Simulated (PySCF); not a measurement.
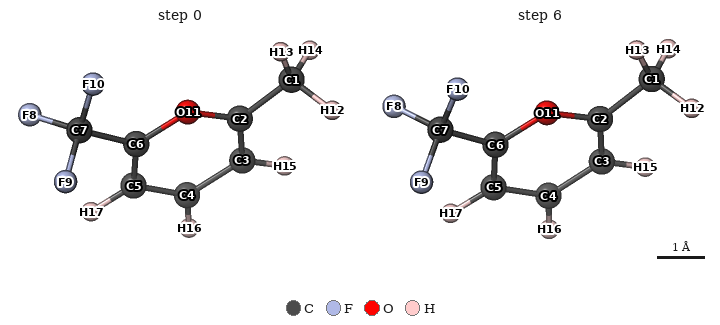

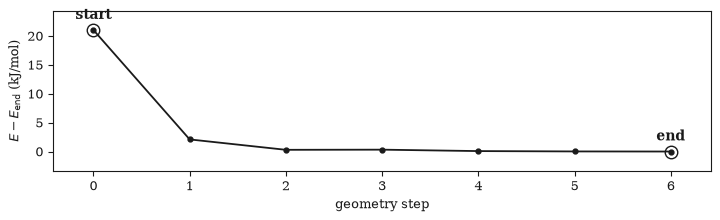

First and last geometry of a relaxation of C₇H₆F₃O (charge +1), with the history of the run. A ball-and-stick model, seen from a free direction.

The start comes from GFN2-xTB. Its atoms were then displaced at random by about 0.01 Å.

Level of theory: PBE0-D3(BJ)/def2-SVP geometry optimisation, gas phase (PySCF). 

Read the history and describe the run.

It converged. Over 6 geometry steps the energy falls by 21.0 kJ/mol. The atom that moves furthest after the best rigid fit is F8 (0.20 Å). By element the largest moves are F 0.20 Å, H 0.09 Å, O 0.05 Å, C 0.04 Å. Some distances before and after: C1–H13 1.041 → 1.097 Å, C3–C4 1.429 → 1.390 Å, C3–H15 1.060 → 1.092 Å, C4–C5 1.378 → 1.403 Å. Among the angles between lasting bonds that change: H12–C1–H14 103.5° → 107.1°, C2–C1–H13 114.3° → 110.9°, C5–C4–H16 122.6° → 120.0°.

Timing: the PBE0-D3(BJ)/def2-SVP geometry optimisation behind this (17 atoms in its input) took 2.9 min on one thread of Intel Xeon at 2.7 GHz, with a peak memory of 0.78 GiB. The host was shared, so the time is rough.
